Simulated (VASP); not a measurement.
# Ba: surface energy and work function by face, part 3 of 6

How do surface energy, work function and relaxation of Ba depend on the face?

VASP 6.6.1; PBE; plane waves and PAW (Ba_sv).

So far. Step 3 (The bulk reference, job self-consistent run, k-mesh …): The run ends at a pressure of 0.03 GPa. Step 4 (Surface relaxation, 7 atoms, face Ba(110)): The run ended after 4 ionic steps, 0.004 eV below its first step, once the forces on the free atoms met EDIFFG = -0.03.

### Step 5. Vacuum level and density of states, 7 atoms, face Ba(110)

A static run writes the electrostatic potential without exchange and correlation (LVHAR), which is flat in the vacuum and gives the level to count from. The dipole correction cancels the field that unlike faces would set up across the vacuum.

Contents of INCAR:

```
SYSTEM = Ba
PREC = Normal
ENCUT = 320
EDIFF = 1E-06
NELM = 120
ISMEAR = 1
SIGMA = 0.15
LREAL = .FALSE.
ALGO = Fast
GGA = PE
NBANDS = 43
LORBIT = 11
LWAVE = .FALSE.
LCHARG = .TRUE.
KPAR = 4
LASPH = .TRUE.
IDIPOL = 3
LDIPOL = .TRUE.
DIPOL = 0.5 0.5 0.5
LVHAR = .TRUE.
LVACPOTAV = .TRUE.
NEDOS = 1500
```

Contents of POSCAR:

```
Ba
1.0
    5.0230657666      0.0000000000      0.0000000000
    2.5115328833      3.5518438659      0.0000000000
    0.0000000000      0.0000000000     36.3110631955
Ba
7
Direct
    0.0000000000      0.0000000000      0.2071275420
    0.5000000000      0.0000000000      0.3036050758
    0.0000000000      0.0000000000      0.4023234967
    0.5000000000      0.0000000000      0.5000000000
    0.0000000000      0.0000000000      0.5976765033
    0.5000000000      0.0000000000      0.6963949242
    0.0000000000      0.0000000000      0.7928724580
```

Contents of KPOINTS:

```
Automatic mesh
0
Gamma
9 9 1
0 0 0
```

The projector-augmented-wave data sets are Ba_sv (PBE family, release 64).

Command:

```bash
$ mpirun -np 4 vasp_std
```

The program printed:

```text
[... set-up lines as in an earlier step ...]
 entering main loop
       N       E                     dE             d eps       ncg     rms          rms(c)
DAV:   1     0.557533949235E+03    0.55753E+03   -0.21794E+04  2430   0.870E+02
DAV:   2     0.501135619644E+02   -0.50742E+03   -0.50210E+03  2866   0.237E+02
DAV:   3    -0.100021486757E+02   -0.60116E+02   -0.59390E+02  3009   0.805E+01
DAV:   4    -0.135831375382E+02   -0.35810E+01   -0.35514E+01  3468   0.182E+01
DAV:   5    -0.137016976801E+02   -0.11856E+00   -0.11756E+00  3385   0.293E+00    0.463E+00
RMM:   6    -0.158831823651E+02   -0.21815E+01   -0.11190E+01  2909   0.371E+00    0.538E+00
RMM:   7    -0.128683589718E+02    0.30148E+01   -0.12815E+00  2861   0.229E+00    0.260E+00
RMM:   8    -0.126162506965E+02    0.25211E+00   -0.85405E-01  2906   0.174E+00    0.113E+00
RMM:   9    -0.126140092111E+02    0.22415E-02   -0.75959E-01  3034   0.113E+00    0.383E-01
RMM:  10    -0.126324244196E+02   -0.18415E-01   -0.27161E-01  3123   0.599E-01    0.216E-01
RMM:  11    -0.126439724841E+02   -0.11548E-01   -0.11592E-01  3040   0.422E-01    0.165E-01
RMM:  12    -0.126514519259E+02   -0.74794E-02   -0.75090E-02  2947   0.237E-01    0.966E-02
RMM:  13    -0.126554154500E+02   -0.39635E-02   -0.39870E-02  3059   0.156E-01    0.587E-02
RMM:  14    -0.126576879770E+02   -0.22725E-02   -0.26424E-02  2871   0.126E-01    0.339E-02
RMM:  15    -0.126592614064E+02   -0.15734E-02   -0.14504E-02  2893   0.762E-02    0.278E-02
RMM:  16    -0.126599743383E+02   -0.71293E-03   -0.90352E-03  2860   0.734E-02    0.104E-02
RMM:  17    -0.126607899702E+02   -0.81563E-03   -0.58182E-03  2712   0.475E-02    0.141E-02
WARNING in EDDRMM: call to ZHEGV failed, returncode =   8  4     29
RMM:  18    -0.126613513252E+02   -0.56135E-03   -0.37907E-03  2723   0.405E-02    0.605E-03
RMM:  19    -0.126617127366E+02   -0.36141E-03   -0.26505E-03  2467   0.265E-02    0.540E-03
RMM:  20    -0.126619317197E+02   -0.21898E-03   -0.16846E-03  2379   0.199E-02    0.569E-03
RMM:  21    -0.126620539960E+02   -0.12228E-03   -0.11455E-03  2255   0.155E-02    0.564E-03
RMM:  22    -0.126621328736E+02   -0.78878E-04   -0.78140E-04  2177   0.127E-02    0.523E-03
RMM:  23    -0.126621835955E+02   -0.50722E-04   -0.54175E-04  2237   0.107E-02    0.393E-03
RMM:  24    -0.126622187559E+02   -0.35160E-04   -0.37752E-04  2171   0.943E-03    0.180E-03
RMM:  25    -0.126622457081E+02   -0.26952E-04   -0.26787E-04  1755   0.665E-03    0.169E-03
WARNING in EDDRMM: call to ZHEGV failed, returncode =   6  3     31
RMM:  26    -0.126622656116E+02   -0.19903E-04   -0.20233E-04  1694   0.530E-03    0.144E-03
RMM:  27    -0.126622809906E+02   -0.15379E-04   -0.15353E-04  1362   0.408E-03    0.198E-03
RMM:  28    -0.126622936189E+02   -0.12628E-04   -0.12621E-04  1243   0.337E-03    0.237E-03
RMM:  29    -0.126623038721E+02   -0.10253E-04   -0.99351E-05  1166   0.285E-03    0.309E-03
RMM:  30    -0.126623128526E+02   -0.89805E-05   -0.85962E-05  1146   0.254E-03    0.378E-03
RMM:  31    -0.126623191216E+02   -0.62690E-05   -0.67334E-05  1091   0.229E-03    0.390E-03
RMM:  32    -0.126623247397E+02   -0.56181E-05   -0.57864E-05  1069   0.213E-03    0.416E-03
RMM:  33    -0.126623294195E+02   -0.46798E-05   -0.46590E-05  1029   0.196E-03    0.444E-03
RMM:  34    -0.126623336090E+02   -0.41895E-05   -0.40292E-05  1018   0.182E-03    0.477E-03
RMM:  35    -0.126623368137E+02   -0.32047E-05   -0.32582E-05   988   0.171E-03    0.500E-03
WARNING in EDDRMM: call to ZHEGV failed, returncode =   8  4     30
RMM:  36    -0.126623397896E+02   -0.29760E-05   -0.27904E-05   989   0.162E-03    0.524E-03
RMM:  37    -0.126623434739E+02   -0.36843E-05   -0.24722E-05  1130   0.163E-03    0.581E-03
WARNING in EDDRMM: call to ZHEGV failed, returncode =   8  4     35
RMM:  38    -0.126623452056E+02   -0.17317E-05   -0.19337E-05   940   0.142E-03    0.594E-03
RMM:  39    -0.126623466665E+02   -0.14610E-05   -0.15658E-05   923   0.136E-03    0.608E-03
RMM:  40    -0.126623480510E+02   -0.13845E-05   -0.12364E-05   915   0.132E-03    0.625E-03
RMM:  41    -0.126623493419E+02   -0.12909E-05   -0.93469E-06   955   0.133E-03    0.644E-03
RMM:  42    -0.126623504231E+02   -0.10812E-05   -0.81636E-06   934   0.132E-03    0.661E-03
RMM:  43    -0.126623518878E+02   -0.14647E-05   -0.61167E-06  1098   0.142E-03    0.692E-03
RMM:  44    -0.126623523480E+02   -0.46029E-06   -0.44095E-06   926   0.127E-03
 -----------------------------------------------------------------------------
|                                                                             |
|           W    W    AA    RRRRR   N    N  II  N    N   GGGG   !!!           |
|           W    W   A  A   R    R  NN   N  II  NN   N  G    G  !!!           |
|           W    W  A    A  R    R  N N  N  II  N N  N  G       !!!           |
|           W WW W  AAAAAA  RRRRR   N  N N  II  N  N N  G  GGG   !            |
|           WW  WW  A    A  R   R   N   NN  II  N   NN  G    G                |
|           W    W  A    A  R    R  N    N  II  N    N   GGGG   !!!           |
|                                                                             |
|     Did not find any points to average over, which means that no vacuum     |
|     field-free region was found. Please increase the size of  your cell     |
|     in the dimension of the dipole correction to obtain accurate            |
|     workfunction values.                                                    |
|                                                                             |
 -----------------------------------------------------------------------------

   1 F= -.12662352E+02 E0= -.12664831E+02  d E =0.743458E-02
```

The job ended after 1.7 min (4 MPI ranks of AMD EPYC 9R45, shared host; peak memory 1.7 GiB; 6 min of CPU time).

Parts of OUTCAR (step 5):

```text
   NELECT =      70.0000    total number of electrons

 dipolmoment           0.000000      0.000000     -0.000000 electrons x Angstroem

 E-fermi :   0.4443

 k-point     1 :       0.0000    0.0000    0.0000
  band No.  band energies     occupation
    ...
     31      -1.7655      2.00000
     32      -1.3920      2.00000
     33      -0.9891      2.00000
     34      -0.6703      2.00000
     35      -0.4902      2.00000
     36       1.1417     -0.00000
     37       1.1808     -0.00000
     38       1.3069     -0.00000
     39       1.4528     -0.00000
     40       1.5278     -0.00000
    ...

  Total       -0.3047302      0.2686449     -0.2485313     -0.0000000      0.0000000      0.0000000
  in kB       -0.7536409      0.6643966     -0.6146529     -0.0000000      0.0000000      0.0000000
  external PRESSURE =      -0.2346324 kB  Pullay stress =       0.0000000 kB

 POSITION                                       TOTAL-FORCE (eV/Angst)
 -----------------------------------------------------------------------------------
      0.00000      0.00000      7.52102         0.000000      0.000000      0.017165
      2.51153      0.00000     11.02422        -0.000000     -0.000000     -0.013025
      0.00000      0.00000     14.60879         0.000000     -0.000000     -0.012545
      2.51153      0.00000     18.15553         0.000000      0.000000     -0.000000
      0.00000      0.00000     21.70227         0.000000      0.000000      0.012545
      2.51153      0.00000     25.28684        -0.000000      0.000000      0.013025
      0.00000      0.00000     28.79004         0.000000      0.000000     -0.017165
 -----------------------------------------------------------------------------------
    total drift:                                0.000000     -0.000000     -0.000000

  FREE ENERGIE OF THE ION-ELECTRON SYSTEM (eV)
  ---------------------------------------------------
  free  energy   TOTEN  =       -12.6623523480 eV

  energy  without entropy=      -12.6697869297  energy(sigma->0) =      -12.66483054

 vacuum level on the upper side and lower side of the slab         2.813         2.813

[... 7 parts as in an earlier step ...]

[... 10 further parts left out ...]
```

Numbers from this step:

```yaml
electronic_cycles: 44
fermi_energy: 0.4443 eV
dipole_moment: 0, 0, 0 e·Å
vacuum_levels: 2.813, 2.813 eV
work_functions_of_the_upper_and_lower_face: 2.369, 2.369 eV
```

The planar average of the electrostatic potential oscillates, so the rows of the table below give means over windows of 3.52 Å about each position, cut where the curve ends. Its maxima inside the range that stand out by 2 % of the span (Å: eV): 9.3: 1.41, 12.8: 1.48, 16.3: 1.45, 20.0: 1.45, 23.5: 1.48, 27.0: 1.41. Its minima: 7.5: -5.24, 11.0: -5.07, 14.6: -5.11, 18.2: -5.09, 21.7: -5.11, 25.3: -5.07, 28.8: -5.24.

Zero at the Fermi level. Table of planar average of the electrostatic potential by height; means over each step:

| height (Å) | planar average of the electrostatic potential (eV) |
| --- | --- |
| 1.76 | 2.37 |
| 5.28 | 0.922 |
| 8.80 | -1.72 |
| 12.32 | -1.55 |
| 15.84 | -1.61 |
| 19.36 | -1.61 |
| 22.88 | -1.58 |
| 26.40 | -1.66 |
| 29.92 | -1.24 |
| 33.44 | 2.35 |

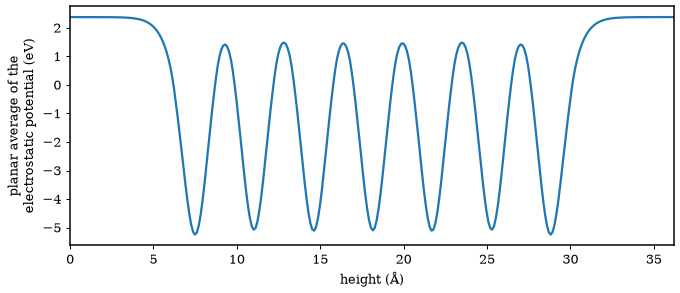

Planar average of the electrostatic potential against height.

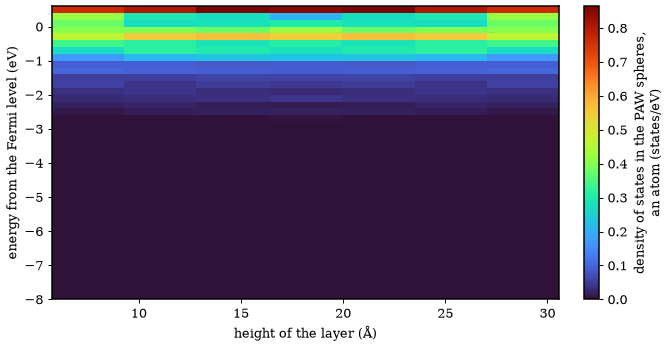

Density of states in the PAW spheres, an atom over height of the layer and energy from the Fermi level.

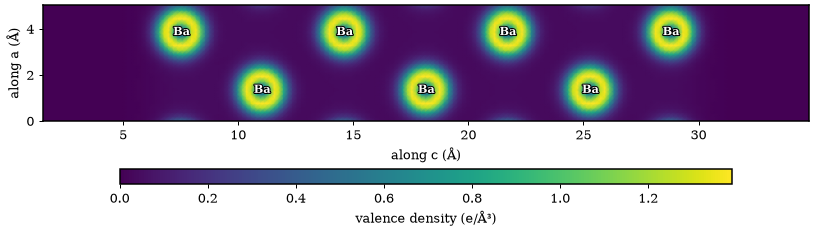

Valence density in the ca plane at fractional y = 0.000, with atoms of Ba within 0.2 Å of it. It is the smooth field of the valence electrons, not physical close to the nuclei. The map starts off the cell's origin, so that atoms lie inside it. The far vacuum is left out of the map.

The map of layer states is cut here 0.5 eV above the Fermi level, so it leaves out the states above that.

The vacuum level lies 2.37 eV above the Fermi level at the upper face; both faces agree, as the slab has next to no dipole.

The program warns that it found no field-free vacuum at its default tolerance, so these levels carry more doubt.

On this mesh the fine structure of the density of states is sampling noise, and high empty states may be cut by the number of bands.

(Continued in part 4 of 6.)

[Lines on the potential files, build, host, timing and source positions are cut from VASP's logs without a mark.]

[Logs are printed without paths, hosts, clocks, repeated set-up lines and the standing remarks that a program may print on its own settings, such as how far it seeks lower states.]

[Hosts, paths, dates, database ids (printed as entryN), source tags and the programs' standing remarks are cut or masked in the printed files.]

[Runs that stopped without an error message from VASP are left out.]

[In band tables of VASP the shares of atoms and orbitals are scaled to a sum of 1 inside the atoms' spheres.]
